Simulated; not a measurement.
Geometry relaxation of CH8FNSi2 (part 2 of 2)

The same run, continued: CH8FNSi2, SMILES C[SiH2]N[SiH2]F; RKS PBE0-D4/def2-TZVP. The geometry: PBE-D4/def2-SVP start.

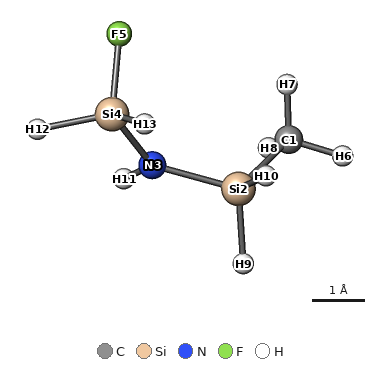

*The geometry at step 7 of the log (ball-and-stick view, seen at a tilt; atoms are numbered from 1 in the order of the input).*

Trajectory as extended XYZ (Å, eV, eV/Å), 8 of the 11 frames kept, from step=1 to step=11
```
13
Properties=species:S:1:pos:R:3:forces:R:3 step=1 energy=-21123.65383
C    -0.4465   -0.1022    2.0779   -0.0554  -0.1117   0.1162
Si    0.1686    0.9268    0.6233   -0.1413  -0.1649  -0.2709
N    -0.4070    0.3269   -0.9365    0.0096  -0.1868  -0.0042
Si    0.4339   -0.7004   -2.0491   -0.3191  -0.4650   0.5330
F     0.3316   -2.2910   -1.6388    0.0908   1.2092  -0.3267
H    -0.0475    0.2885    3.0371   -0.1818  -0.1790  -0.4698
H    -0.1240   -1.1578    1.9683   -0.1547   0.5109   0.0600
H    -1.5541   -0.0863    2.1394    0.5267  -0.0034  -0.0372
H    -0.2844    2.3543    0.7959    0.0930  -0.3185  -0.0580
H     1.6701    0.8800    0.5451   -0.3236   0.0020   0.0108
H    -1.4092    0.4460   -1.1214    0.6332  -0.0763   0.1250
H    -0.1991   -0.5719   -3.4028    0.1588  -0.0846   0.3233
H     1.8882   -0.3475   -2.0237   -0.3363  -0.1318  -0.0015
13
Properties=species:S:1:pos:R:3:forces:R:3 step=2 energy=-21123.72314
C    -0.4451   -0.1018    2.0660    0.0033   0.0012  -0.0043
Si    0.1687    0.9164    0.6199   -0.1318  -0.1409  -0.1929
N    -0.4048    0.3235   -0.9265    0.1588  -0.1369   0.0033
Si    0.4298   -0.6860   -2.0370   -0.2078  -0.4530   0.4008
F     0.3357   -2.2625   -1.6374    0.0417   0.7254  -0.1849
H    -0.0496    0.2905    3.0121   -0.0523  -0.0521  -0.1281
H    -0.1274   -1.1470    1.9646   -0.0412   0.1464   0.0152
H    -1.5408   -0.0828    2.1252    0.1482  -0.0007  -0.0100
H    -0.2808    2.3303    0.7830    0.0293  -0.0682   0.0000
H     1.6557    0.8662    0.5399   -0.0725   0.0030   0.0096
H    -1.3968    0.4388   -1.1058    0.1604  -0.0081   0.0322
H    -0.1961   -0.5725   -3.3778    0.0377  -0.0038   0.0689
H     1.8720   -0.3477   -2.0112   -0.0740  -0.0122  -0.0096
13
Properties=species:S:1:pos:R:3:forces:R:3 step=4 energy=-21123.74099
C    -0.4443   -0.0996    2.0593    0.0016   0.0042  -0.0008
Si    0.1661    0.9048    0.6129   -0.0065   0.0005  -0.0041
N    -0.4034    0.3088   -0.9180    0.0002  -0.0078   0.0058
Si    0.4258   -0.6861   -2.0247    0.0051  -0.0168  -0.0079
F     0.3372   -2.2410   -1.6400    0.0008   0.0018  -0.0001
H    -0.0524    0.2994    2.9989    0.0003   0.0008   0.0030
H    -0.1250   -1.1403    1.9675    0.0000  -0.0019   0.0022
H    -1.5357   -0.0831    2.1175   -0.0017  -0.0007   0.0004
H    -0.2763    2.3172    0.7750    0.0009   0.0025  -0.0018
H     1.6496    0.8536    0.5374    0.0009  -0.0019   0.0021
H    -1.3891    0.4370   -1.1027    0.0001   0.0056   0.0013
H    -0.1952   -0.5637   -3.3633   -0.0034   0.0081   0.0002
H     1.8632   -0.3416   -2.0049    0.0014   0.0057  -0.0004
13
Properties=species:S:1:pos:R:3:forces:R:3 step=5 energy=-21123.74120
C    -0.4461   -0.0964    2.0644   -0.0048  -0.0015   0.0031
Si    0.1661    0.9002    0.6132    0.0020   0.0027   0.0034
N    -0.4040    0.2999   -0.9154   -0.0005  -0.0121  -0.0048
Si    0.4269   -0.6870   -2.0291   -0.0019   0.0301  -0.0045
F     0.3441   -2.2435   -1.6531    0.0002  -0.0153   0.0016
H    -0.0553    0.3077    3.0025   -0.0006   0.0002  -0.0035
H    -0.1271   -1.1381    1.9794   -0.0007   0.0055   0.0001
H    -1.5376   -0.0796    2.1216    0.0031   0.0002  -0.0001
H    -0.2728    2.3146    0.7694    0.0012  -0.0024  -0.0009
H     1.6498    0.8453    0.5397   -0.0023  -0.0014  -0.0008
H    -1.3888    0.4334   -1.1022    0.0072  -0.0016   0.0017
H    -0.1978   -0.5554   -3.3656    0.0012  -0.0012   0.0053
H     1.8630   -0.3357   -2.0100   -0.0042  -0.0031  -0.0005
13
Properties=species:S:1:pos:R:3:forces:R:3 step=7 energy=-21123.74149
C    -0.4554   -0.0847    2.0794   -0.0048  -0.0022   0.0001
Si    0.1692    0.8854    0.6155    0.0117  -0.0027   0.0014
N    -0.4062    0.2720   -0.9057    0.0039  -0.0009  -0.0062
Si    0.4307   -0.6818   -2.0435   -0.0024   0.0120   0.0099
F     0.3748   -2.2464   -1.6957   -0.0031   0.0046  -0.0027
H    -0.0651    0.3327    3.0119   -0.0019  -0.0009  -0.0043
H    -0.1431   -1.1298    2.0133   -0.0017   0.0092  -0.0023
H    -1.5470   -0.0595    2.1325    0.0022   0.0004   0.0011
H    -0.2518    2.3073    0.7545    0.0001  -0.0061   0.0024
H     1.6522    0.8121    0.5438   -0.0021   0.0008  -0.0024
H    -1.3918    0.4033   -1.0887    0.0007  -0.0090  -0.0009
H    -0.2079   -0.5344   -3.3717    0.0017  -0.0045   0.0039
H     1.8619   -0.3106   -2.0307   -0.0043  -0.0007   0.0000
13
Properties=species:S:1:pos:R:3:forces:R:3 step=8 energy=-21123.74161
C    -0.4619   -0.0780    2.0852    0.0076  -0.0066  -0.0033
Si    0.1738    0.8776    0.6165   -0.0080   0.0034   0.0022
N    -0.4064    0.2593   -0.9010    0.0057   0.0016  -0.0021
Si    0.4332   -0.6775   -2.0505   -0.0051  -0.0113   0.0121
F     0.3934   -2.2456   -1.7144   -0.0011   0.0203  -0.0055
H    -0.0706    0.3432    3.0155   -0.0015  -0.0018  -0.0028
H    -0.1567   -1.1256    2.0266   -0.0032   0.0052   0.0017
H    -1.5533   -0.0444    2.1359    0.0019   0.0017  -0.0021
H    -0.2378    2.3028    0.7500    0.0053  -0.0016  -0.0007
H     1.6562    0.7941    0.5441   -0.0035  -0.0011  -0.0004
H    -1.3949    0.3795   -1.0763    0.0025  -0.0067   0.0000
H    -0.2154   -0.5268   -3.3734    0.0035  -0.0037   0.0012
H     1.8608   -0.2932   -2.0434   -0.0044   0.0007  -0.0003
13
Properties=species:S:1:pos:R:3:forces:R:3 step=10 energy=-21123.74172
C    -0.4679   -0.0732    2.0869    0.0001   0.0002  -0.0041
Si    0.1776    0.8729    0.6164   -0.0003  -0.0029   0.0065
N    -0.4079    0.2524   -0.8978   -0.0066   0.0012  -0.0008
Si    0.4350   -0.6721   -2.0544    0.0001  -0.0038   0.0053
F     0.4147   -2.2408   -1.7214    0.0012   0.0030  -0.0007
H    -0.0729    0.3454    3.0167    0.0001   0.0000  -0.0004
H    -0.1747   -1.1241    2.0304   -0.0009   0.0007   0.0005
H    -1.5589   -0.0267    2.1367    0.0003  -0.0006   0.0005
H    -0.2176    2.3028    0.7483    0.0005  -0.0002  -0.0027
H     1.6589    0.7749    0.5432   -0.0003   0.0006  -0.0024
H    -1.4008    0.3525   -1.0617    0.0060   0.0008   0.0007
H    -0.2224   -0.5286   -3.3736    0.0008   0.0009  -0.0004
H     1.8576   -0.2700   -2.0548   -0.0010   0.0002  -0.0020
13
Properties=species:S:1:pos:R:3:forces:R:3 step=11 energy=-21123.74173
C    -0.4688   -0.0730    2.0870    0.0002   0.0016  -0.0006
Si    0.1781    0.8721    0.6168    0.0002  -0.0002   0.0002
N    -0.4082    0.2517   -0.8972   -0.0039  -0.0007  -0.0017
Si    0.4352   -0.6717   -2.0543   -0.0001   0.0015  -0.0001
F     0.4182   -2.2402   -1.7209    0.0015  -0.0011   0.0009
H    -0.0730    0.3448    3.0168    0.0000  -0.0001   0.0006
H    -0.1776   -1.1243    2.0305    0.0003  -0.0004  -0.0002
H    -1.5598   -0.0246    2.1371    0.0004   0.0001  -0.0001
H    -0.2151    2.3027    0.7473   -0.0006   0.0000   0.0006
H     1.6592    0.7728    0.5423    0.0001  -0.0009   0.0006
H    -1.4011    0.3511   -1.0606    0.0021   0.0008   0.0001
H    -0.2236   -0.5295   -3.3729   -0.0006   0.0005   0.0000
H     1.8569   -0.2666   -2.0571    0.0003  -0.0009  -0.0002
```

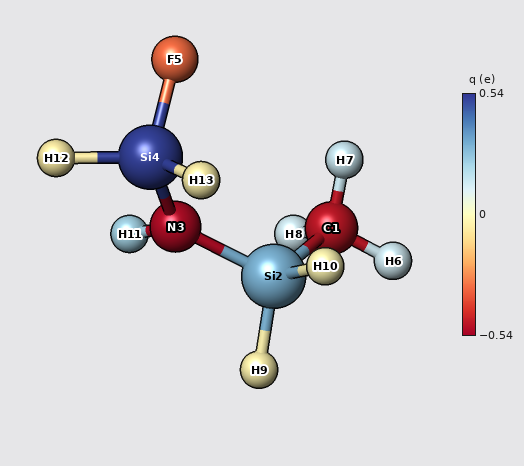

*Mulliken charges, as the colour of each atom (ball-and-stick view, seen at a tilt; atoms are numbered from 1 in the order of the input).*

By element: C −0.48, Si +0.30 to +0.52, N −0.51, F −0.32 and H −0.05 to +0.23 e.

The run was set up as follows.

Input
```yaml
crystal:
  periodic: [false, false, false]
  atoms:
    - {symbol: C, position_ang: [-0.446525, -0.102185, 2.077875]}
    - {symbol: Si, position_ang: [0.168571, 0.926787, 0.623266]}
    - {symbol: N, position_ang: [-0.406982, 0.326923, -0.936454]}
    - {symbol: Si, position_ang: [0.433862, -0.700386, -2.049115]}
    - {symbol: F, position_ang: [0.331550, -2.291011, -1.638827]}
    - {symbol: H, position_ang: [-0.047457, 0.288521, 3.037134]}
    - {symbol: H, position_ang: [-0.124000, -1.157825, 1.968348]}
    - {symbol: H, position_ang: [-1.554110, -0.086319, 2.139416]}
    - {symbol: H, position_ang: [-0.284443, 2.354270, 0.795932]}
    - {symbol: H, position_ang: [1.670128, 0.879971, 0.545106]}
    - {symbol: H, position_ang: [-1.409190, 0.445996, -1.121419]}
    - {symbol: H, position_ang: [-0.199123, -0.571864, -3.402773]}
    - {symbol: H, position_ang: [1.888220, -0.347479, -2.023690]}
basis:
  gaussian: {orbitals: def2-TZVP}
hamiltonian: {xc: pbe0, dispersion: d4}
relax: {f_tol: 0.005, max_steps: 150}
```

Command:
```bash
dft run in.yaml --threads 4 --pin off --events-out ev --progress --plain --max-ram 10444MiB
```

Results in brief

- outcome: converged
- total energy: −21123.7418 eV
- mean-field energy: −21123.5032 eV
- dispersion energy: −0.2385 eV
- SCF solution under orbital rotations: stable
- largest force (length of the vector) at the end: 0.004 eV/Å
- dipole moment: 1.79 D
- hardware: 4 threads of INTEL XEON PLATINUM @ 2.30GHz, 23 GiB of memory available, shared host
- wall time: 24 s (CPU time 86 s)
- peak memory: 0.62 GiB

Hardware used: 4 threads of Intel Xeon Platinum 8581C. The machine was shared, and the program was a development build.
